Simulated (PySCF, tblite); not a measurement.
# C₂₉H₂₀: electronic excitations, NMR shifts, part 2 of 2

tblite 0.8.0 and PySCF 2.14.0. Atoms count from 0. Earlier steps stand in the parts before.

### 5 NMR shifts: GIAO KT3/pcSseg-1

The job: settings as JSON, then the geometry in Å.

```
{"job": {"kind": "nmr", "xc": "KT3", "basis": "pcSseg-1", "pop": false}, "charge": 0, "multiplicity": 1}
C     -0.000632     0.002167    -0.001060
C      1.247419     0.225288     0.012500
C      2.550347     0.458609     0.026254
C      3.490766    -0.640101    -0.227936
C      3.134555    -1.688225    -1.076903
C      4.008163    -2.732559    -1.307356
C      5.248786    -2.752326    -0.690689
C      5.605863    -1.723035     0.164777
C      4.736144    -0.674483     0.397710
C      3.045011     1.814854     0.295604
C      2.329207     2.669509     1.134355
C      2.780221     3.951303     1.380672
C      3.948141     4.404806     0.789097
C      4.658685     3.568486    -0.055967
C      4.212599     2.284092    -0.304839
C     -1.248440    -0.222243    -0.015246
C     -2.550943    -0.457438    -0.027408
C     -3.297681    -0.360890    -1.287740
C     -4.621583     0.075656    -1.303123
C     -5.307824     0.183074    -2.498092
C     -4.687142    -0.140354    -3.693439
C     -3.366933    -0.561517    -3.689304
C     -2.676116    -0.668493    -2.498072
C     -3.238828    -0.814274     1.219420
C     -2.788095    -0.310201     2.439580
C     -3.421420    -0.654582     3.617566
C     -4.509971    -1.511828     3.598497
C     -4.955892    -2.029010     2.393179
C     -4.326640    -1.686213     1.211250
H      2.169499    -1.667022    -1.563084
H      3.721409    -3.534974    -1.971375
H      5.934108    -3.565571    -0.878595
H      6.567082    -1.737824     0.657983
H      5.015571     0.115930     1.079723
H      1.420244     2.312308     1.597391
H      2.219785     4.601106     2.036965
H      4.299277     5.407492     0.982865
H      5.564300     3.919786    -0.529485
H      4.761191     1.645624    -0.982736
H     -5.106003     0.346835    -0.375947
H     -6.332345     0.526814    -2.496633
H     -5.229793    -0.062545    -4.624143
H     -2.874662    -0.807010    -4.619306
H     -1.648305    -1.002787    -2.491853
H     -1.942021     0.362397     2.450186
H     -3.066261    -0.253313     4.555778
H     -5.004644    -1.777992     4.520952
H     -5.796817    -2.707686     2.373178
H     -4.667952    -2.108880     0.276933
```

With the program's defaults for keys left out, this is: GIAO KT3/pcSseg-1 NMR shielding, non-relativistic, gas phase.

The program printed:

```text
start: PBE on a coarse grid of 41435 points
cycle   1  E = -1114.9807076008  dE =  4.679e+00  |g| = 9.458e-01  |ddm| = 8.016e+00
cycle   2  E = -1114.7890993386  dE =  1.916e-01  |g| = 1.293e+00  |ddm| = 2.853e+00
cycle   3  E = -1115.2049127911  dE = -4.158e-01  |g| = 3.213e-01  |ddm| = 1.975e+00
cycle   4  E = -1115.2313632607  dE = -2.645e-02  |g| = 1.465e-01  |ddm| = 6.705e-01
cycle   5  E = -1115.2381637032  dE = -6.800e-03  |g| = 5.147e-02  |ddm| = 2.353e-01
cycle   6  E = -1115.2386651016  dE = -5.014e-04  |g| = 2.619e-02  |ddm| = 7.983e-02
cycle   7  E = -1115.2388321473  dE = -1.670e-04  |g| = 1.014e-02  |ddm| = 3.984e-02
cycle   8  E = -1115.2388605798  dE = -2.843e-05  |g| = 2.358e-03  |ddm| = 1.368e-02
final grid: 386336 points
cycle   9  E = -1135.5161242380  dE = -6.795e-02  |g| = 2.714e-02  |ddm| = 1.653e+00
cycle  10  E = -1135.5160996578  dE =  2.458e-05  |g| = 2.655e-02  |ddm| = 1.077e-01
cycle  11  E = -1135.5160253845  dE =  7.427e-05  |g| = 2.966e-02  |ddm| = 7.414e-02
cycle  12  E = -1135.5163181234  dE = -2.927e-04  |g| = 7.694e-03  |ddm| = 4.356e-02
cycle  13  E = -1135.5163311812  dE = -1.306e-05  |g| = 3.208e-03  |ddm| = 1.134e-02
cycle  14  E = -1135.5163341743  dE = -2.993e-06  |g| = 1.540e-03  |ddm| = 5.109e-03
cycle  15  E = -1135.5163351497  dE = -9.754e-07  |g| = 5.513e-04  |ddm| = 2.258e-03
cycle  16  E = -1135.5163352368  dE = -8.711e-08  |g| = 1.759e-04  |ddm| = 7.718e-04
cycle  17  E = -1135.5163338783  dE =  1.359e-06  |g| = 5.400e-05  |ddm| = 4.412e-04
converged SCF energy = -1135.5163338783

GIAO shielding tensors (ppm)
atom      isotropic    diamagn.    paramagn.     s11        s22        s33       span
  0 C       65.846     254.559    -188.713     29.961     46.306    121.270     91.309
  1 C       -4.829     260.548    -265.377    -64.153     22.870     26.796     90.949
  2 C       68.611     273.567    -204.956     20.561     59.182    126.089    105.527
  3 C       54.539     258.923    -204.384    -32.303     31.823    164.097    196.400
  4 C       59.625     255.852    -196.227    -33.605     48.991    163.488    197.093
  5 C       61.938     253.170    -191.232    -38.381     53.126    171.069    209.450
  6 C       62.819     251.782    -188.963    -35.104     51.482    172.079    207.183
  7 C       63.108     251.865    -188.757    -36.483     54.177    171.631    208.114
  8 C       61.955     247.600    -185.645    -32.223     48.086    170.001    202.224
  9 C       54.515     258.976    -204.461    -32.353     31.832    164.066    196.419
 10 C       59.566     255.887    -196.321    -33.613     48.894    163.415    197.028
 11 C       61.948     253.150    -191.202    -38.349     53.145    171.048    209.397
 12 C       62.798     251.803    -189.005    -35.176     51.511    172.060    207.236
 13 C       63.092     251.955    -188.863    -36.538     54.211    171.602    208.140
 14 C       61.958     247.573    -185.615    -32.159     48.068    169.964    202.123
 15 C       -4.806     260.517    -265.323    -64.146     22.940     26.789     90.936
 16 C       68.629     273.549    -204.921     20.629     59.181    126.075    105.446
 17 C       54.543     258.973    -204.430    -32.382     31.860    164.151    196.532
 18 C       61.956     247.599    -185.642    -32.161     48.019    170.011    202.172
 19 C       63.086     251.922    -188.836    -36.533     54.209    171.581    208.114
 20 C       62.758     251.798    -189.040    -35.212     51.457    172.029    207.241
 21 C       61.937     253.120    -191.183    -38.321     53.072    171.061    209.381
 22 C       59.588     255.866    -196.277    -33.632     48.929    163.468    197.101
 23 C       54.557     259.008    -204.451    -32.312     31.849    164.135    196.448
 24 C       59.591     255.836    -196.245    -33.605     48.908    163.469    197.075
 25 C       61.917     253.185    -191.268    -38.402     53.108    171.045    209.447
 26 C       62.753     251.799    -189.047    -35.202     51.440    172.019    207.221
 27 C       63.085     251.931    -188.846    -36.507     54.176    171.586    208.093
 28 C       61.944     247.595    -185.651    -32.193     48.078    169.947    202.140
 29 H       24.005      39.156     -15.151     19.315     23.657     29.042      9.727
 30 H       24.332      32.736      -8.403     20.902     24.731     27.365      6.463
 31 H       24.475      26.899      -2.424     21.290     25.647     26.489      5.199
 32 H       24.448      26.735      -2.287     21.006     24.827     27.510      6.504
 33 H       24.336      35.643     -11.308     19.615     22.326     31.066     11.451
 34 H       24.001      39.143     -15.142     19.306     23.650     29.047      9.740
 35 H       24.332      32.733      -8.401     20.902     24.734     27.361      6.459
 36 H       24.476      26.916      -2.440     21.287     25.647     26.493      5.206
 37 H       24.444      26.751      -2.307     21.006     24.825     27.501      6.495
 38 H       24.342      35.628     -11.286     19.639     22.335     31.053     11.414
 39 H       24.339      35.648     -11.309     19.617     22.330     31.069     11.452
 40 H       24.445      26.734      -2.289     21.005     24.828     27.501      6.496
 41 H       24.472      26.889      -2.417     21.285     25.645     26.485      5.200
 42 H       24.328      32.717      -8.389     20.902     24.729     27.353      6.451
 43 H       24.001      39.152     -15.152     19.307     23.652     29.043      9.735
 44 H       24.000      39.132     -15.132     19.309     23.651     29.040      9.732
 45 H       24.328      32.721      -8.393     20.902     24.727     27.356      6.453
 46 H       24.474      26.906      -2.432     21.284     25.645     26.492      5.208
 47 H       24.440      26.751      -2.311     21.004     24.822     27.494      6.490
 48 H       24.336      35.636     -11.300     19.625     22.323     31.059     11.434
```

It took 82 s on 2 threads of Arm Neoverse N1, shared host; peak memory 1.3 GiB.

Shifts follow as δ = σ(reference) − σ, with reference shieldings (ppm) from runs at the same level and on the same kind of geometry: $^{1}$H TMS 31.76, $^{13}$C TMS 184.7. The references are single molecules in the gas phase. Atoms listed in one row are averaged.

| atoms | environment | σ (ppm) | δ (ppm) |
| --- | --- | --- | --- |
| C1, C15 | inner carbon of a cumulene | -4.8 | 189.5 |
| C3, C9, C17, C23 | substituted aromatic carbon | 54.5 | 130.2 |
| C4, C8, C10, C14, C18 and 3 more | aromatic CH | 60.8 | 123.9 |
| C5, C7, C11, C13, C19 and 3 more | aromatic CH | 62.5 | 122.2 |
| C6, C12, C20, C26 | aromatic CH | 62.8 | 121.9 |
| C0 | inner carbon of a cumulene | 65.8 | 118.9 |
| C2, C16 | terminal carbon of a cumulated C=C=C unit | 68.6 | 116.1 |
| H29, H33, H34, H38, H39 and 3 more | hydrogen on an aromatic CH | 24.17 | 7.59 |
| H30, H32, H35, H37, H40 and 3 more | hydrogen on an aromatic CH | 24.39 | 7.37 |
| H31, H36, H41, H46 | hydrogen on an aromatic CH | 24.47 | 7.29 |

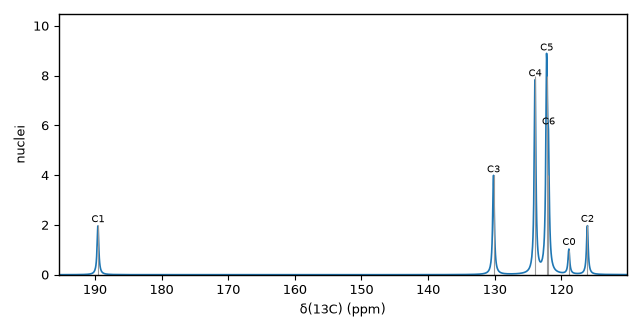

$^{13}$C lines at the computed shifts, without couplings. Lines are broadened to a width of 0.29 ppm (Lorentzian).

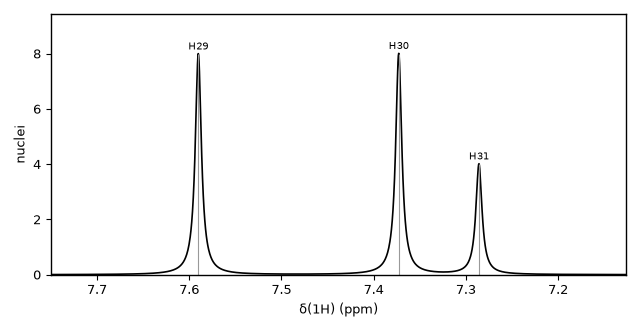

$^{1}$H lines at the computed shifts, without couplings. Lines are broadened to a width of 0.01 ppm (Lorentzian).

Ring of atoms C3, C4, C5, C6, C7, C8: NICS(0) -7.5, NICS(1) -9.9, NICS(1)zz -25.3 ppm (means of both faces).

### 6 Summary of results

What follows sums up all 2 parts.

| quantity | value |
| --- | --- |
| strongest single infrared mode (GFN2-xTB) | 2130 cm⁻¹, 360 km/mol |
| zero-point energy (GFN2-xTB) | 237.4 kcal/mol |
| lowest singlet (B3LYP/def2-SVP) | 2.87 eV (432 nm), f = 0.153 |
| brightest single state of those computed | state 3, 3.88 eV, f = 1.919 |
| lowest triplet | 2.24 eV |
| $^{13}$C shifts against TMS (KT3/pcSseg-1, means over atoms taken as alike) | 189.5, 130.2, 123.9, 122.2, 121.9, 118.9, 116.1 ppm |
| $^{1}$H shifts against TMS (KT3/pcSseg-1, means over atoms taken as alike) | 7.59, 7.37, 7.29 ppm |

In words: No mode is imaginary among the 141: a minimum at this level. The strongest single mode, at 2130 cm⁻¹, moves mainly C0. GFN2-xTB is a fitted tight-binding method: band positions and strengths are rough. Its intensities can rank the bands wrongly. The lowest singlet, at 2.87 eV, is HOMO→LUMO 0.68, HOMO−1→LUMO+1 0.30 and is bright; of the 6 states computed, the strongest absorption comes from state 3 at 3.88 eV. State 1 absorbs in the visible (432 nm). The lowest triplet lies 0.63 eV below the lowest singlet. NICS(1)zz of -25 ppm above the planar ring from C3 marks a diatropic (aromatic) ring current.
